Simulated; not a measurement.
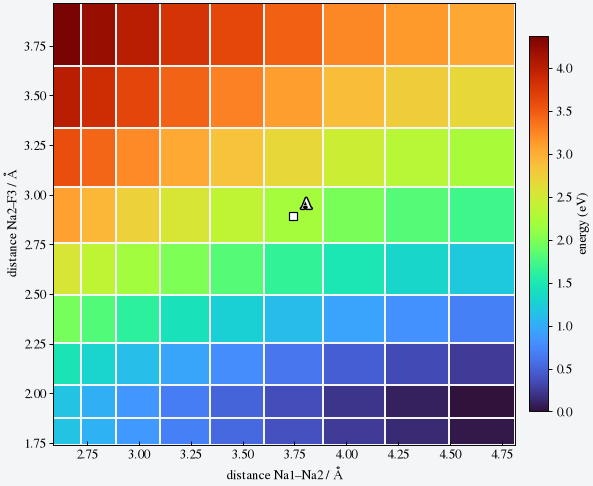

The system Na⁺ + NaF. The first coordinate is: distance Na1–Na2; the second: distance Na2–F3. Nothing is relaxed (the angle Na1–Na2–F3 is fixed at 180 degrees). The scan uses a 9 × 9 grid. Points are written as (first, second). Energies are in eV, from the lowest grid point. The D4 coefficients can switch as the alkali atoms part, which puts small steps into the map. Level of theory: RKS CAM-B3LYP-D4/def2-TZVPD.

In the figure: one coloured cell a grid point, the point A.

> Is A at rest? If not, where is it pushed?

A, at (3.742 Å, 2.894 Å), is not a stationary point. The computed force is 0.68 eV for each Å towards larger values of distance Na1–Na2 and 1.8 eV for each Å towards smaller values of distance Na2–F3.

Timing: the run behind this (3 atoms in its input) took 7.3 min of wall time on one thread of Arm Neoverse V2. The host was shared, and the program was a development build.
